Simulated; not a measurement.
# How the atoms sit in BN

BN, cubic, space group Pm3̄m (No. 221), with a = 2.300 Å. The picture shows the structure after relaxing cell and atoms with PBEsol.

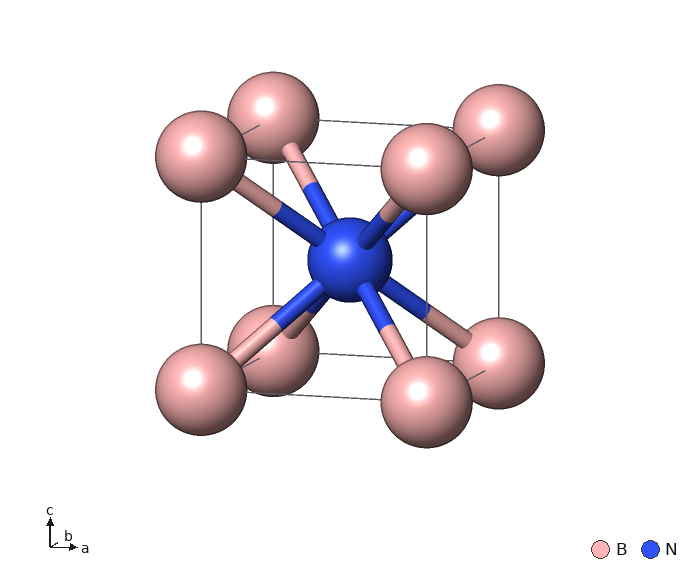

The frame is the conventional cell.

Around each B lie eight N, at the corners of a regular cube, 1.99 Å away. Around each N lie eight B, at the corners of a regular cube, 1.99 Å away. Taken together, the bonds run through the whole crystal in three dimensions.

The conventional cell holds 1 formula unit in 12.2 Å³, which makes a density of 3.39 g/cm³. This arrangement was built for the calculation; it isn't taken from a measured crystal.

Cost of the run (cell relaxation, PBEsol, BN, 2 atoms, k-mesh 18×18×18, cutoff 420 eV): 1.3 s of wall time on 4 threads of Intel Xeon Platinum 8375C at 2.90GHz (Ice Lake), shared host.
